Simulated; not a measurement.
# Electron transmission: Ag chain with one Mg atom in line

The transmission of an Ag chain with one Mg atom in line, at zero bias (PBE). The grey steps count the channels that the perfect lead has open at each energy, the most that could pass. Both spins are treated alike.

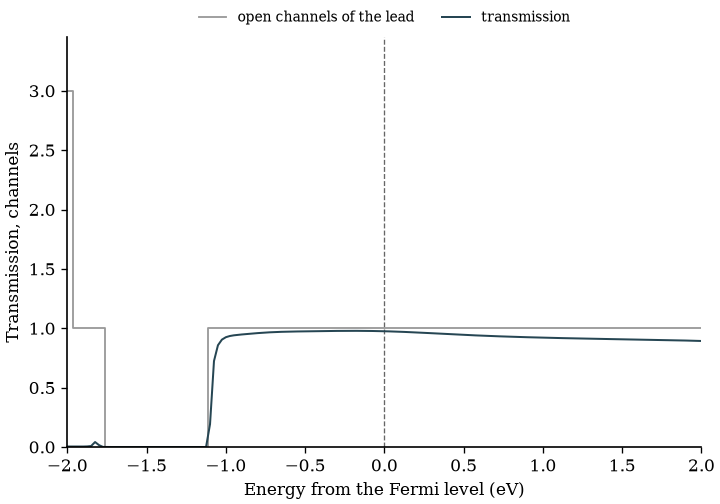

At the Fermi level the lead offers one channel for each spin, of which 0.975 gets through. That makes a conductance of 0.975 G₀ (G₀ = 2e²/h). From −0.9 to 0.4 eV over 95 % of what the lead offers passes. The leads are straight, evenly spaced chains, which a free chain of such atoms needn't be.

Unless a measurement is named, the values are calculated.

Cost of the run (SCF and transmission, PBE, MgAg14, 15 atoms, k-mesh 1×1×2, cutoff 420 eV): 68 s of wall time on 4 threads of AMD EPYC 9R14 (Zen 4), shared host.
